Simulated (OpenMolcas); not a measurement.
# One shape, several levels: doublet PH+

Aim: a comparison of 3 runs (UHF/3-21G, UM06-2X/3-21G, ROMP2/3-21G) of doublet PH+. 

The calculation is run with OpenMolcas 26.06.

### 1 The system as given

PH+: 2 atoms, total charge +1, spin state doublet. SMILES of the parent species: `[PH]`. The coordinates come from a GFN2-xTB relaxation. That shape belongs to the parent species and isn't relaxed for this state.

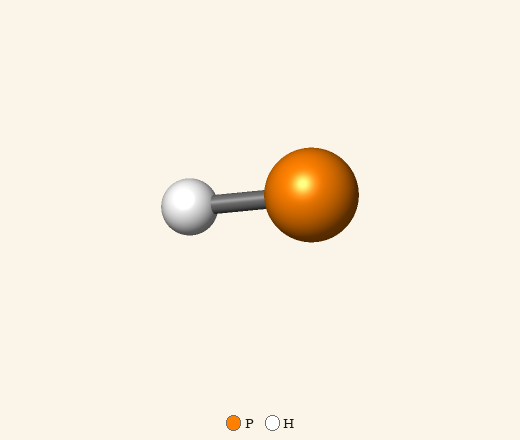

The structure, seen from a chosen angle (phosphorus orange, hydrogen white).

### 2 The energy at UHF/3-21G (run 1)

File test.input:

```
&GATEWAY
BasLib=$CurrDir
Coord
2
bohr
P      0.00000000     0.00000000     0.00000000
H      0.00000000     0.00000000     2.64385913
Basis=3-21G
Group=NoSym
&SEWARD
&SCF
UHF
Charge=1
Spin=2
Thresholds=1e-10 1e-07 1e-07 1e-05
PrOrbitals=1 1
```

The basis set 3-21G is read from a file made from the Basis Set Exchange's data (not shown).

Command:

```sh
$ export MOLCAS_MEM=1860
$ pymolcas test.input > test.log
```

The program printed:

```text
--- Start Module: gateway ---
[...]
--- Stop Module: gateway /rc=_RC_ALL_IS_WELL_ ---
--- Start Module: seward ---
[...]
      Basis functions           15
--- Stop Module: seward /rc=_RC_ALL_IS_WELL_ ---
--- Start Module: scf ---
[...]
       Convergence after  22 Iterations
[...]
::    Total SCF energy                               -339.1895158002
[...]
      Total spin, S                                     0.5013926898
[...]
      Total electronic charge=   15.000000
      Total            charge=    1.000000
[...]
      Dipole Moment (debye):
      Origin of the operator (angstrom)=    0.0000    0.0000    0.0441
                   X= -1.1159E-15               Y= -6.6715E-16               Z=  1.3073E+00           Total=  1.3073E+00
      Center of Charge (angstrom)
[...]
--- Stop Module: scf /rc=_RC_ALL_IS_WELL_ ---
[...]
```

It took 1.9 s on 1 thread of Arm Neoverse V1, shared host; peak memory 0.37 GiB.

### 3 A single-point energy at UM06-2X/3-21G (run 2)

Changes to test.input since step 2:

```diff
@@ -10,2 +10,5 @@
 &SEWARD
+GridInput
+Grid=UltraFine
+End of Grid
 &SCF
@@ -14,2 +17,3 @@
 Spin=2
+KSDFT=M062X
 Thresholds=1e-10 1e-07 1e-07 1e-05
```

The basis set 3-21G is read from a file made from the Basis Set Exchange's data (not shown).

Command:

```sh
$ export MOLCAS_MEM=1860
$ pymolcas test.input > test.log
```

The program printed:

```text
--- Start Module: gateway ---
[...]
--- Stop Module: gateway /rc=_RC_ALL_IS_WELL_ ---
--- Start Module: seward ---
[...]
      Basis functions           15
--- Stop Module: seward /rc=_RC_ALL_IS_WELL_ ---
--- Start Module: scf ---
[...]
       Convergence after  20 Iterations
[...]
::    Total KS-DFT energy                            -339.7233267813
[...]
      Total spin, S                                     0.5006281740
[...]
      Total electronic charge=   15.000000
      Total            charge=    1.000000
[...]
      Dipole Moment (debye):
      Origin of the operator (angstrom)=    0.0000    0.0000    0.0441
                   X= -1.9701E-16               Y=  9.2949E-17               Z=  1.2612E+00           Total=  1.2612E+00
      Center of Charge (angstrom)
[...]
--- Stop Module: scf /rc=_RC_ALL_IS_WELL_ ---
[...]
```

It took 6.3 s on 1 thread of Arm Neoverse V1, shared host; peak memory 0.37 GiB.

### 4 The energy at ROMP2/3-21G (run 3)

File test.inp:

```
* HP ROMP2
&GATEWAY
BasLib=$CurrDir
Coord
2
bohr
P      0.00000000     0.00000000     0.00000000
H      0.00000000     0.00000000     2.64385913
Basis=3-21G
Group=NoSym
&SEWARD
&SCF
UHF
Charge=1
Spin=2
Thresholds=1e-10 1e-07 1e-07 1e-05
PrOrbitals=1 1
&RASSCF
FileOrb=$Project.UnaOrb
Spin=2
Nactel=1 0 0
Inactive=7
Ras2=1
OutOrbitals=Canonical
OrbListing=Nothing
&CASPT2
IPEA=0.0
Frozen=5
```

The basis set 3-21G is read from a file made from the Basis Set Exchange's data (not shown).

Command:

```sh
$ export MOLCAS_MEM=1860
$ pymolcas test.inp > test.log
```

The program printed:

```text
--- Start Module: gateway ---
[...]
--- Stop Module: gateway /rc=_RC_ALL_IS_WELL_ ---
[...]
      Basis functions           15
[...]
       Convergence after  22 Iterations
[...]
::    Total SCF energy                               -339.1895158002
[...]
      Total spin, S                                     0.5013926898
[...]
--- Start Module: rasscf ---
[...]
      Number of active orbitals                  1
[...]
      Spin quantum number                      0.5
[...]
      Active orbitals                            1
[...]
      Number of CSFs                             1
[...]
      Number of root(s) required                 1
[...]
      Convergence after  5 iterations
[...]
      printout of CI-coefficients larger than  0.05 for root  1
      energy=    -339.188768
      conf/sym  1     Coeff  Weight
             1  u   1.00000 1.00000
      Natural orbitals and occupation numbers for root  1
      sym 1:   1.000000
      ************************************************************************************************************************
      *                                                    Final results                                                     *
[...]
::    RASSCF root number  1 Total energy:   -339.18876783
[...]
      Total electronic charge=   15.000000
      Total            charge=    1.000000
[...]
      Dipole Moment (debye):
      Origin of the operator (angstrom)=    0.0000    0.0000    0.0441
                   X= -1.1530E-15               Y= -4.9178E-16               Z=  1.2971E+00           Total=  1.2971E+00
      Center of Charge (angstrom)
[...]
--- Stop Module: rasscf /rc=_RC_ALL_IS_WELL_ ---
--- Start Module: caspt2 ---
[...]
      E2 (Variational):          -0.0333320239
      Total energy:            -339.2220998517
[...]
      Reference weight:           0.98222
[...]
::    CASPT2 Root  1     Total energy:   -339.22209985
[...]
```

Wall time 2.5 s (1 thread of Arm Neoverse V1, shared host); peak memory 0.37 GiB.

### 5 Overview of the runs

| run | level | integration grid | frozen core orbitals | energy (Eh) | HOMO energy (eV) | LUMO energy (eV) | ⟨S²⟩ | wall time |
| --- | --- | --- | --- | --- | --- | --- | --- | --- |
| 1 | UHF/3-21G | – | – | -339.189516 | -19.21 | -9.26 | 0.753 | 1.9 s |
| 2 | UM06-2X/3-21G | UltraFine | – | -339.723327 | -16.89 | -12.16 | 0.751 | 6.3 s |
| 3 | ROMP2/3-21G | – | 5 | -339.222100 | – | – | – | 2.5 s |

### 6 Results

```
           quantity          value
run 3: total energy  -339.22210 Eh
```

All runs together took 11 s, the longest 6.3 s.
